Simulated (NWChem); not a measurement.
# Run report: Sb2P2, energy and gradient calculation

System: Sb2P2 (PPSbSb tetrahedron).
Method: PBE0/def2-SVP, RKS, core potentials def2-SVP (NWChem 7.3.0).

The geometry comes from this level: GFN2-xTB.

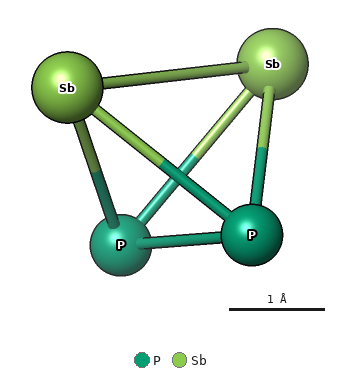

**Figure 1.** The input geometry (ball-and-stick view, seen at a tilt). Sticks mark near contacts. Bond lengths as drawn: P–P 2.15 Å, P–Sb 2.49 Å and Sb–Sb 2.83 Å.

**Key numbers**

| quantity | value |
| --- | --- |
| outcome | converged |
| total energy | −1162.834443 hartree |
| basis functions | 88 |
| largest force | 1.677 eV/Å |
| HOMO | −6.66 eV |
| LUMO | −1.77 eV |
| dipole moment | 1.53 D |
| hardware | 1 thread of AMD EPYC (Zen 5), 16 GiB of memory available, shared host |
| wall time | 16 s |
| peak memory | 0.14 GiB |

**The input**
```python
from ase import Atoms
from ase.calculators.nwchem import NWChem

atoms = Atoms(['P', 'P', 'Sb', 'Sb'], positions=[
    [-0.405830, -0.489450, 1.227770],
    [-0.114730, 1.366740, 0.180280],
    [1.598280, -0.385900, -0.241310],
    [-1.077720, -0.491390, -1.166750],
])

calc = NWChem(
    label='calc',
    theory='dft',
    memory='2200 mb',
    basis='def2-SVP',
    basispar='spherical bse',
    dft={'xc': 'pbe0', 'mult': '1', 'grid': 'xfine', 'convergence': 'energy 1e-08', 'iterations': '100', 'mulliken': None},
    **{'ecp bse': {'Sb library': 'def2-SVP'}},
)
atoms.calc = calc

forces = atoms.get_forces()
print(f"energy = {atoms.get_potential_energy():.6f} eV")
print("forces (eV/A):")
for s, f in zip(atoms.symbols, forces):
    print(f"{s:2s} {f[0]:10.5f} {f[1]:10.5f} {f[2]:10.5f}")
print("dipole (e A):", atoms.get_dipole_moment().round(4))
```

**File calc.nwi**
```
title "calc"

permanent_dir calc

scratch_dir calc

start calc

geometry units angstrom nocenter noautosym noautoz
  P  -4.0583000000000002e-01 -4.8945000000000000e-01 1.2277700000000000e+00
  P  -1.1473000000000000e-01 1.3667400000000001e+00 1.8028000000000000e-01
  Sb 1.5982799999999999e+00 -3.8590000000000002e-01 -2.4131000000000000e-01
  Sb -1.0777200000000000e+00 -4.9138999999999999e-01 -1.1667500000000000e+00
end

memory 2200 mb

basis spherical bse noprint
   * library def2-SVP
end

dft
  xc pbe0
  mult 1
  grid xfine
  convergence energy 1e-08
  iterations 100
  mulliken
end
ecp bse
  Sb library def2-SVP
end

task dft gradient
```

Launch command:
```bash
export ASE_NWCHEM_COMMAND="nwchem PREFIX.nwi > PREFIX.nwo"
python run.py
```

**Output**
```
energy = -31642.336906 eV
forces (eV/A):
P    -0.43097   -0.89274    1.35204
P    -0.04181    1.65898   -0.10943
Sb    0.41410   -0.38587   -0.56353
Sb    0.05867   -0.38037   -0.67908
dipole (e A): [ 0.0956 -0.1612 -0.2585]
```

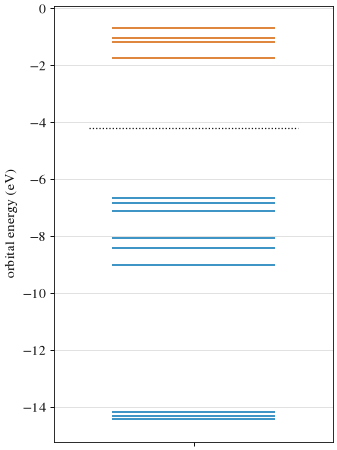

**Figure 2.** Orbital energies near the frontier; the dotted line parts filled from empty levels, and levels within 0.02 eV of each other stand side by side. Highest filled −6.66 eV, lowest empty −1.77 eV, 4.89 eV apart.
